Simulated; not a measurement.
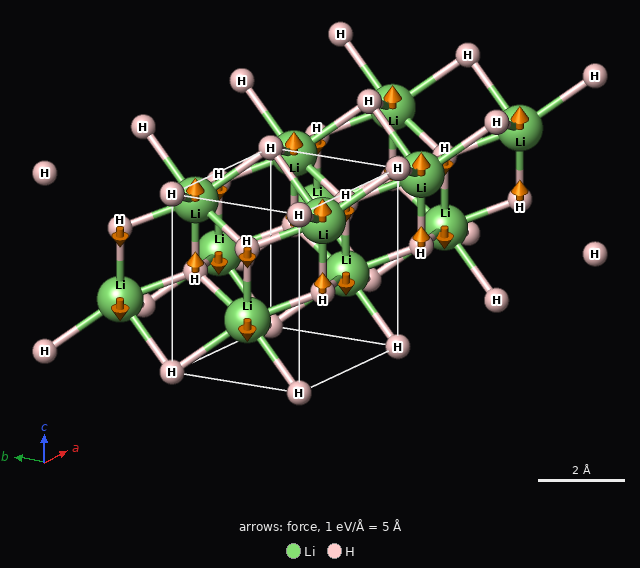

Starting geometry of crystalline Li2H3 (built on the A-type sesquioxide_164 type) with the computed forces as orange arrows. Style: ball-and-stick. Shown: the cell of the calculation, repeated 3 × 2 × 1 with one cell outlined, from a free direction.

Case: A-type sesquioxide type (P-3m1, No. 164).

Level of theory: DFT PBE, scalar-relativistic, plane waves, PAW.

Input file:
```yaml
crystal:
  lattice:
    - [3.1346912472, 0.0, 0.0]
    - [-1.5673456236, 2.7147222531, 0.0]
    - [0.0, 0.0, 4.8770703922]
  atoms:
    - { symbol: Li, position: [0.3333333333, 0.6666666667, 0.245] }
    - { symbol: Li, position: [0.6666666667, 0.3333333333, 0.755] }
    - { symbol: H, position: [0.0, 0.0, 0.0] }
    - { symbol: H, position: [0.3333333333, 0.6666666667, 0.645] }
    - { symbol: H, position: [0.6666666667, 0.3333333333, 0.355] }
basis:
  ecutwfc: 420
kpoints:
  mp_grid: { grid: [12, 12, 8] }
hamiltonian:
  xc: pbe
scf:
  occupations: { method: gaussian, width: 0.1 }
output:
  forces: true
  stress: true
  eigenvalues: true
relax:
  adjacent_minimum: "off"
  f_tol: 0.01
  max_steps: 80
  cell: { stress_tol: 0.05 }
```

Launched with:
```bash
dft run input.yaml --threads 1 --pin off --max-ram 2560MiB --backend cpu --events-out ev --progress --plain --runs-dir out
```

What follows when this structure is relaxed?

It isn't relaxed: the largest force vector, on Li atoms, is 0.12 eV/Å. Measured relative to the changing cell, the final displacements run against the starting forces (cosine between the two patterns −0.50). The largest moves relative to the cell, 0.34 Å, are those of H4 and H5. H5 goes along −c. Largest moves by element: H 0.34 Å, Li 0.07 Å. Cell: a = b 3.135 → 3.271 Å (+4.3 %), c 4.877 → 3.948 Å (−19.0 %). Volume −11.9 %. Some distances before and after: Li1–H4 2.926 → 1.959 Å, Li1–H3 2.169 → 2.091 Å, Li1–H4 (another image) 1.951 → 1.989 Å, Li1–H5 1.888 → 1.895 Å. New near contacts form: Li1–H4 (2.93 → 1.96 Å), Li2–H5 (2.93 → 1.96 Å). Among the angles between lasting bonds that change: Li1–H5–Li2 106.5° → 95.0°, H4–Li1–H5 73.5° → 85.0°, Li1–H5–Li1 112.3° → 119.3°. The space group stays P-3m1 (No. 164). After 10 accepted moves (12 points after the start) the energy has fallen by 0.193 eV per cell of the calculation. The largest force component goes from 0.12 to under 0.0001 eV/Å. Pressure: −2.95 GPa at the start and 0.00 GPa at the end. At 2 points the geometry stayed and the basis and grid were re-selected for the new cell (energy shift of 0.5 meV per cell of the calculation at most each time). Cost: 45 s on 1 thread of Arm Neoverse V1, on a shared host, peak memory 0.34 GiB.
